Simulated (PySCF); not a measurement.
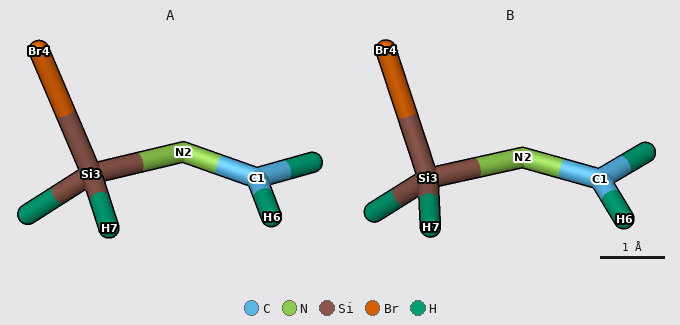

Two geometries of CH$_{4}$BrNSi, drawn at one scale. One is the start of a relaxation, the other its converged end. Style: stick. Shown at a tilt.

Method: PBE0-D3(BJ)/def2-SVP geometry optimisation, gas phase in PySCF 2.14.0, density-fitted response routines. 

Which of the two is the end point?

Structure A is the relaxed one. The start comes from GFN2-xTB. Its atoms were then displaced at random by about 0.01 Å. The atom that moves furthest after the best rigid fit is an H atom (0.31 Å). By element the largest moves are H 0.31 Å, N 0.20 Å, Br 0.15 Å, Si 0.11 Å, C 0.06 Å. Some distances before and after: H–Si 1.429 → 1.485 Å, H–Si 1.465 → 1.497 Å, Br–Si 2.188 → 2.218 Å, N–Si 1.722 → 1.748 Å. Among the angles between lasting bonds that change: C–N–Si 136.8° → 123.8°, N–Si–Br 101.7° → 107.8°, N–Si–H 118.8° → 112.8°. After 11 geometry steps the energy has fallen by 0.181 eV. The run took 35 s on 1 thread of Intel(R) Xeon(R) 6975P-C, on a shared host.
